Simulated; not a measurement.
C₆H₁₀: single-point calculation

System: C₆H₁₀ (cyclohexene).
Method: HF/6-31G*, RHF.

The geometry comes from this level: PBE0-D4/def2-TZVP.

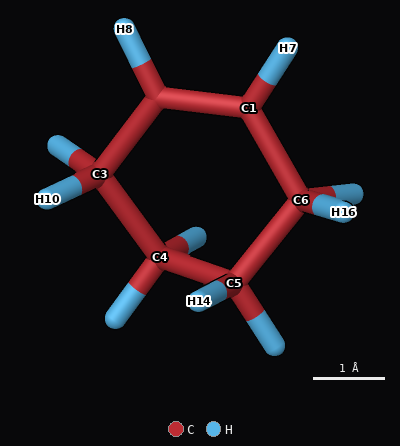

Figure 1. The structure as given in the input (stick view, seen at a tilt; atoms are numbered from 1 in the order of the input).

**Key numbers**

| quantity | value |
| --- | --- |
| outcome | converged |
| total energy | −233.017885 hartree |
| basis functions | 104 |
| SCF solution under orbital rotations | stable |
| HOMO | −9.16 eV |
| LUMO | 5.25 eV |
| hardware | 1 thread of Arm Neoverse N1, 24 GiB of memory available, shared host |
| wall time | 11 s |
| peak memory | 0.37 GiB |

**The input**
```yaml
crystal:
  periodic: [false, false, false]
  atoms:
    - {symbol: C, position_ang: [-0.464050, -0.236510, 1.452750]}
    - {symbol: C, position_ang: [0.851280, -0.250760, 1.262640]}
    - {symbol: C, position_ang: [1.493350, -0.063410, -0.076620]}
    - {symbol: C, position_ang: [0.487870, -0.193190, -1.212890]}
    - {symbol: C, position_ang: [-0.788270, 0.571000, -0.893930]}
    - {symbol: C, position_ang: [-1.453320, 0.013300, 0.357340]}
    - {symbol: H, position_ang: [-0.858780, -0.407740, 2.450660]}
    - {symbol: H, position_ang: [1.509460, -0.411400, 2.112320]}
    - {symbol: H, position_ang: [2.302040, -0.791890, -0.200040]}
    - {symbol: H, position_ang: [1.979770, 0.921010, -0.112290]}
    - {symbol: H, position_ang: [0.927280, 0.159490, -2.149980]}
    - {symbol: H, position_ang: [0.243480, -1.252050, -1.357210]}
    - {symbol: H, position_ang: [-1.481780, 0.537710, -1.738640]}
    - {symbol: H, position_ang: [-0.540980, 1.626250, -0.729490]}
    - {symbol: H, position_ang: [-1.978910, -0.922190, 0.121630]}
    - {symbol: H, position_ang: [-2.228430, 0.700370, 0.713770]}
basis:
  gaussian:
    orbitals: 6-31G_st_-spherical.json
output: {orbitals: {seedname: orbitals}}
accuracy: high
hamiltonian:
  xc: hf
```

Launched with:
```bash
dft run molecule.yaml --threads 1 --pin off --max-ram 3480MiB --events-out events.jsonl --progress --plain --runs-dir runs
```

**The program's output**
```
Functional definition: HF
  name "HF"
  exchange = exact_x
  correlation = 0
2736 factors; integrals over basis functions are off by at most 3.5e-9 eV
mean field evaluation 1: about -6337.6502 eV, gradient 3.1e1 eV
mean field evaluation 2: about -6337.6503 eV, gradient 3.1e1 eV
mean field evaluation 4: about -6340.6934 eV, gradient 4.0e0 eV
mean field evaluation 8: about -6340.7397 eV, gradient 3.1e-5 eV
mean field -6340.73966567 eV, -233.0178848055 hartree, gradient 1.7e-8 eV, S^2 0.000000; 0 other end points of the search recorded, 0 dependent functions left out
reference -6340.73966567 eV, -233.0178848055 hartree; 23, 23 occupied and 81, 81 virtual orbitals, 2736 factors
Total energy: -6340.73966567 eV, -233.0178848055 hartree
```

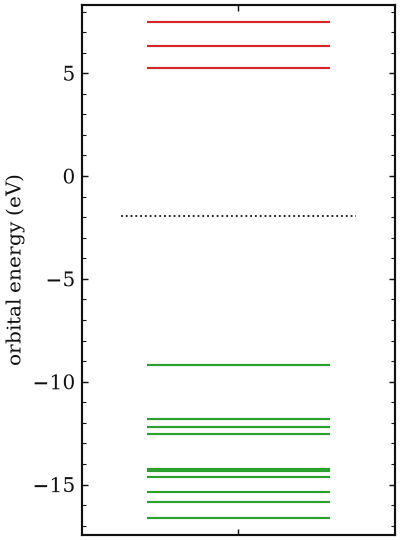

Figure 2. Orbital energies near the frontier; the dotted line parts filled from empty levels, and levels within 0.02 eV of each other stand side by side. Highest filled −9.16 eV, lowest empty 5.25 eV, 14.41 eV apart.
